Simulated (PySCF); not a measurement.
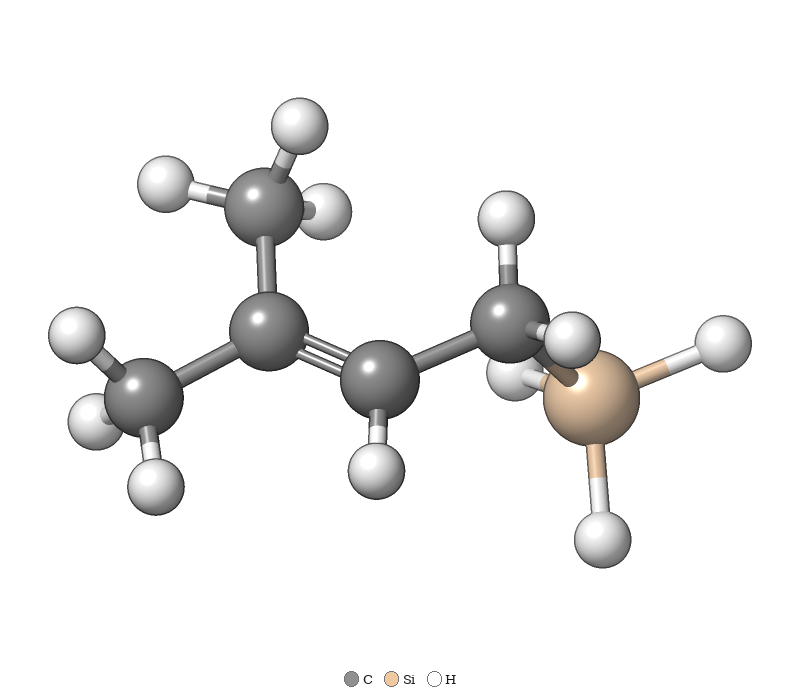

A ball-and-stick model of a molecule.

The computed structure is the end point of a PBE0-D3(BJ)/def2-SVP optimisation. No frequency run is at hand to confirm it as a minimum.

What does the picture show?

It has 18 atoms: 5 carbon, 12 hydrogen and 1 silicon (C₅H₁₂Si). SMILES: `CC(C)=CC[SiH3]`. It has no ring. Among its groups: alkene, Si–H bond. This geometry has C1 symmetry. Coordination: 3 C tetrahedral; 2 C trigonal planar; 1 Si tetrahedral.

Timing: the PBE0-D3(BJ)/def2-SVP geometry optimisation behind this (18 atoms in its input) took 1.7 min of wall time on one thread (processor not recorded).
